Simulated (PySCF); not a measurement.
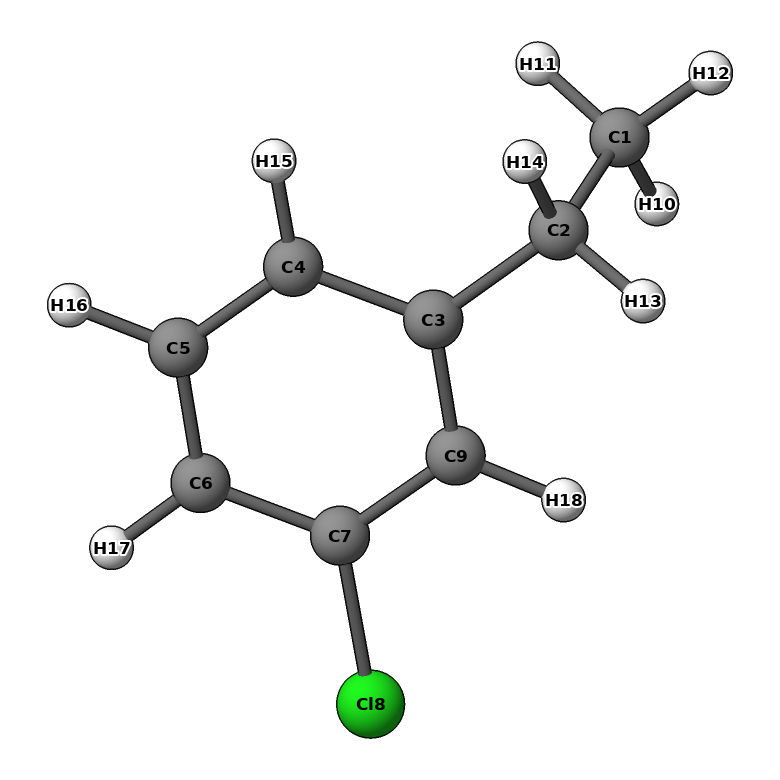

The questions are on isotropic NMR shieldings of the H atoms. The computed structure is the end point of a PBE0-D3(BJ)/def2-SVP optimisation. No frequency run is at hand to confirm it as a minimum. Properties computed with GIAO PBE0/pcSseg-1 NMR shielding, non-relativistic, IEF-PCM chloroform (PySCF 2.14.0).

List the isotropic NMR shieldings of the H atoms.

```csv
atom,σ (ppm)
H10,30.19
H11,30.20
H12,29.88
H13,28.72
H14,28.70
H15,23.91
H16,23.70
H17,23.86
H18,23.83
```

Cost: the PBE0/pcSseg-1 NMR shielding run behind this (18 atoms in its input) needed 37 s of wall time on one thread (processor not recorded).
